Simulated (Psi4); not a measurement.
**SiH3SCl (SMILES S[SiH2]Cl) at PBE/def2-SVP (density fitting, sweep point 3)**

Aim: a single-point energy of SiH3SCl. 

Program for the calculation: Psi4 1.11.

6 further runs of the same task are left out: 6 set aside as unsound or not needed.

## 1. The molecule

SiH3SCl: 6 atoms, total charge 0, spin state singlet. SMILES: `S[SiH2]Cl`. The coordinates come from a PBE0-D4/def2-TZVP relaxation. This is one conformer, not always the lowest.

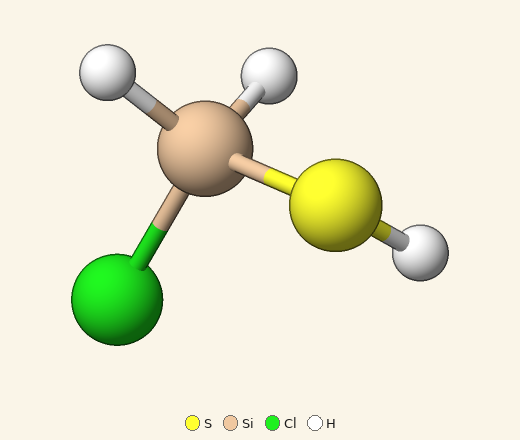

Viewed from a chosen angle; sulfur yellow, silicon light orange, chlorine green, hydrogen white.

## 2. The energy at PBE/def2-SVP (density fitting, sweep point 3)

Contents of calc.dat:

```
memory 1.6 GB

molecule geom {
  S     -1.236400    -1.164100    -0.152600
  Si     0.414400     0.096000     0.275300
  Cl    -0.126200     2.058900     0.544800
  H     -1.433800    -0.657400    -1.382000
  H      1.399700     0.078700    -0.827100
  H      0.982200    -0.412100     1.541500
  symmetry c1
}

set basis def2-SVP
set scf_type df
set guess gwh

e_tot, wfn = energy("pbe", return_wfn=True)
print_variables()
```

Command:

```sh
$ psi4 calc.dat calc.out -n 1
```

calc.out:

```text
Psi4 1.11 release

   => Loading Basis Set <=

    Name: DEF2-SVP
    Role: ORBITAL
    Keyword: BASIS

         ---------------------------------------------------------
                                   SCF
                              RKS Reference
                        1 Threads,   1525 MiB Core
         ---------------------------------------------------------

  ==> Geometry <==

    Molecular point group: c1
    Full point group: C1

    Geometry (in Angstrom), charge = 0, multiplicity = 1:

       Center              X                  Y                   Z               Mass
    ------------   -----------------  -----------------  -----------------  -----------------
         S           -0.915859302974    -1.536424087474    -0.369069571530    31.972071174400
         SI           0.734940697026    -0.276324087474     0.058830428470    27.976926534650
         CL           0.194340697026     1.686575912526     0.328330428470    34.968852682000
         H           -1.113259302974    -1.029724087474    -1.598469571530     1.007825032230
         H            1.720240697026    -0.293624087474    -1.043569571530     1.007825032230
         H            1.302740697026    -0.784424087474     1.325030428470     1.007825032230

  Running in c1 symmetry.

  Rotational constants: A =      0.45870  B =      0.08046  C =      0.07109 [cm^-1]
  Rotational constants: A =  13751.34190  B =   2412.02214  C =   2131.09098 [MHz]
  Nuclear repulsion =  192.849817878496708

  Charge       = 0
  Multiplicity = 1
  Electrons    = 50
  Nalpha       = 25
  Nbeta        = 25

  ==> Algorithm <==

  SCF Algorithm Type is DF.
  DIIS enabled.
  MOM disabled.
  Fractional occupation disabled.
  Guess Type is GWH.
  Energy threshold   = 1.00e-06
  Density threshold  = 1.00e-06
  Integral threshold = 1.00e-12

  ==> Primary Basis <==

  Basis Set: DEF2-SVP
    Blend: DEF2-SVP
    Number of shells: 33
    Number of basis functions: 69
    Number of Cartesian functions: 72
    Spherical Harmonics?: true
    Max angular momentum: 2

  ==> DFT Potential <==

   => LibXC <=

    Version 7.1.2

   => Composite Functional: PBE <=

    PBE GGA Exchange-Correlation Functional

    Deriv               =              1
    GGA                 =           TRUE
    Meta                =          FALSE

    Exchange Hybrid     =          FALSE
    MP2 Hybrid          =          FALSE

   => Exchange Functionals <=

    1.0000     XC_GGA_X_PBE

   => Correlation Functionals <=

    1.0000     XC_GGA_C_PBE

   => LibXC Density Thresholds  <==

    XC_GGA_C_PBE:  1.00E-12
    XC_GGA_X_PBE:  1.00E-15

   => Molecular Quadrature <=

    Radial Scheme          =       TREUTLER
    Pruning Scheme         =           NONE
    Nuclear Scheme         =       TREUTLER

    Blocking Scheme        =         OCTREE
    BS radius alpha        =              1
    Pruning alpha          =              1
    Radial Points          =             75
    Spherical Points       =            302
    Total Points           =         128604
    Total Blocks           =           1031
    Max Points             =            256
    Max Functions          =             67
    Weights Tolerance      =       1.00E-15

   => Loading Basis Set <=

    Name: (DEF2-SVP AUX)
    Role: JKFIT
    Keyword: DF_BASIS_SCF

  ==> Integral Setup <==

  DFHelper Memory: AOs need 0.018 GiB; user supplied 0.915 GiB.
  SCF_SUBTYPE=INCORE selected. In-core MEM_DF algorithm will be used.
  Using in-core AOs.

  ==> MemDFJK: Density-Fitted J/K Matrices <==

    J tasked:                   Yes
    K tasked:                    No
    wK tasked:                   No
    Memory [MiB]:               936
    Algorithm:                 Core
    Schwarz Cutoff:           1E-12
    Mask sparsity (%):       1.7223
    Fitting Condition:        1E-10

   => Auxiliary Basis Set <=

  Basis Set: (DEF2-SVP AUX)
    Blend: DEF2-UNIVERSAL-JKFIT
    Number of shells: 132
    Number of basis functions: 438
    Number of Cartesian functions: 525
    Spherical Harmonics?: true
    Max angular momentum: 4

  Cached 100.0% of DFT collocation blocks in 0.203 [GiB].

  Minimum eigenvalue in the overlap matrix is 1.0690475917E-02.
  Reciprocal condition number of the overlap matrix is 2.6176428250E-03.
    Using symmetric orthogonalization.

  ==> Pre-Iterations <==

  SCF Guess: Generalized Wolfsberg-Helmholtz applied to core Hamiltonian.

   -------------------------------------------------------
    Irrep   Nso     Nmo     Nalpha   Nbeta   Ndocc  Nsocc
   -------------------------------------------------------
     A         69      69      25      25      25       0
   -------------------------------------------------------
    Total      69      69      25      25      25       0
   -------------------------------------------------------

  ==> Iterations <==

                           Total Energy        Delta E     RMS |[F,P]|

   @DF-RKS iter   1: -1137.71936447479902   -1.13772e+03   1.31623e-01 ADIIS
   @DF-RKS iter   2: -1139.62933139483562   -1.90997e+00   4.51665e-02 ADIIS/DIIS
   @DF-RKS iter   3: -1134.50694321038259    5.12239e+00   5.05915e-02 ADIIS/DIIS
   @DF-RKS iter   4: -1148.59963215162816   -1.40927e+01   9.39782e-03 ADIIS/DIIS
   @DF-RKS iter   5: -1148.78043517081096   -1.80803e-01   5.52130e-03 ADIIS/DIIS
   @DF-RKS iter   6: -1148.87251823944393   -9.20831e-02   1.16725e-03 ADIIS/DIIS
   @DF-RKS iter   7: -1148.87621824178473   -3.70000e-03   4.26253e-04 ADIIS/DIIS
   @DF-RKS iter   8: -1148.87678927505544   -5.71033e-04   1.17262e-04 ADIIS/DIIS
   @DF-RKS iter   9: -1148.87683321082432   -4.39358e-05   1.97406e-05 DIIS
   @DF-RKS iter  10: -1148.87683467650072   -1.46568e-06   6.00483e-06 DIIS
   @DF-RKS iter  11: -1148.87683479332054   -1.16820e-07   1.78274e-06 DIIS
   @DF-RKS iter  12: -1148.87683480317787   -9.85733e-09   2.07136e-07 DIIS
  Energy and wave function converged.

  ==> Post-Iterations <==

   Electrons on quadrature grid:
      Ntotal   =   49.9999916125 ; deviation = -8.387e-06

    Orbital Energies [Eh]
    ---------------------

    Doubly Occupied:

       1A   -100.634555     2A    -88.040089     3A    -65.453615
       4A     -9.171630     5A     -7.686014     6A     -6.999910
       7A     -6.992739     8A     -6.992353     9A     -5.713431
      10A     -5.709895    11A     -5.703711    12A     -5.106379
      13A     -3.522830    14A     -3.520711    15A     -3.518521
      16A     -0.755056    17A     -0.681295    18A     -0.488813
      19A     -0.392703    20A     -0.356427    21A     -0.342610
      22A     -0.322054    23A     -0.278912    24A     -0.274767
      25A     -0.239554

    Virtual:

      26A     -0.018197    27A     -0.011630    28A      0.000830
      29A      0.031630    30A      0.043000    31A      0.171025
      32A      0.244418    33A      0.272316    34A      0.274087
      35A      0.302972    36A      0.316052    37A      0.365695
      38A      0.425095    39A      0.478634    40A      0.484540
      41A      0.507966    42A      0.549546    43A      0.560381
      44A      0.621111    45A      0.632118    46A      0.675686
      47A      0.684858    48A      0.698853    49A      0.715840
      50A      0.725821    51A      0.755562    52A      0.794301
      53A      0.837096    54A      0.848077    55A      0.905376
      56A      0.927010    57A      0.953867    58A      0.974577
      59A      1.106619    60A      1.273687    61A      1.401660
      62A      1.476343    63A      1.500049    64A      1.544671
      65A      1.560786    66A      1.646879    67A      1.957976
      68A      2.112893    69A      2.115057

    Final Occupation by Irrep:
              A
    DOCC [    25 ]
    NA   [    25 ]
    NB   [    25 ]

  @DF-RKS Final Energy: -1148.87683480317787

   => Energetics <=

    Nuclear Repulsion Energy =            192.8498178784967081
    One-Electron Energy =               -1972.2464221520335741
    Two-Electron Energy =                 705.9899901464926870
    DFT Exchange-Correlation Energy =     -75.4702206761336782
    Empirical Dispersion Energy =           0.0000000000000000
    VV10 Nonlocal Energy =                  0.0000000000000000
    Total Energy =                      -1148.8768348031778714

Computation Completed

Properties will be evaluated at   0.000000,   0.000000,   0.000000 [a0]

Properties computed using the SCF density matrix

 Multipole Moments:

 ------------------------------------------------------------------------------------
     Multipole            Electronic (a.u.)      Nuclear  (a.u.)        Total (a.u.)
 ------------------------------------------------------------------------------------

 L = 1.  Multiply by 2.5417464519 to convert [e a0] to [Debye]
 Dipole X            :         -1.4215475            1.6042544            0.1827069
 Dipole Y            :          3.3818000           -3.5664884           -0.1846883
 Dipole Z            :          1.1787098           -1.5436768           -0.3649670
 Magnitude           :                                                    0.4479871

 ------------------------------------------------------------------------------------

	total time  =          4 seconds =       0.07 minutes

  Variable Map:
  ----------------------------------------------------------------------------
  "CURRENT ENERGY"              =>   -1148.876834803178
  "CURRENT REFERENCE ENERGY"    =>   -1148.876834803178
  "DD SOLVATION ENERGY"         =>       0.000000000000
  "DFT FUNCTIONAL TOTAL ENERGY" =>   -1148.876834803178
  "DFT TOTAL ENERGY"            =>   -1148.876834803178
  "DFT VV10 ENERGY"             =>       0.000000000000
  "DFT XC ENERGY"               =>     -75.470220676134
  "GRID ELECTRONS ALPHA"        =>      24.999995806271
  "GRID ELECTRONS BETA"         =>      24.999995806271
  "GRID ELECTRONS TOTAL"        =>      49.999991612541
  "NUCLEAR REPULSION ENERGY"    =>     192.849817878497
  "ONE-ELECTRON ENERGY"         =>   -1972.246422152034
  "PCM POLARIZATION ENERGY"     =>       0.000000000000
  "PE ENERGY"                   =>       0.000000000000
  "SCF ITERATION ENERGY"        =>   -1148.876834803178
  "SCF ITERATIONS"              =>      12.000000000000
  "SCF TOTAL ENERGY"            =>   -1148.876834803178
  "TWO-ELECTRON ENERGY"         =>     705.989990146493
  "XC GRID RADIAL POINTS"       =>      75.000000000000
  "XC GRID SPHERICAL POINTS"    =>     302.000000000000
  "XC GRID TOTAL POINTS"        =>  128604.000000000000

  Array Variable Map:
  ----------------------------------------------------------------------------
  "CURRENT DIPOLE"              =>       0.182706870173 ... -0.364966956699 1 by 3
  "SCF DIPOLE"                  =>       0.182706870173 ... -0.364966956699 1 by 3
  "SCF TOTAL ENERGIES"          =>   -1137.719364474799 ... -1148.876834803178 1 by 12

    Psi4 run time: 0:00:03.59
```

Wall time 4.8 s (1 thread of Intel Xeon Platinum 8375C at 2.90GHz (Ice Lake), shared host); peak memory 0.43 GiB.

## 3. Results

At PBE/def2-SVP (density fitting, sweep point 3):

| quantity | value |
| --- | --- |
| total energy | -1148.87683 Eh |
| dipole moment | 1.14 D |
| HOMO energy | -6.52 eV |
| LUMO energy | -0.50 eV |
| HOMO–LUMO gap | 6.02 eV |
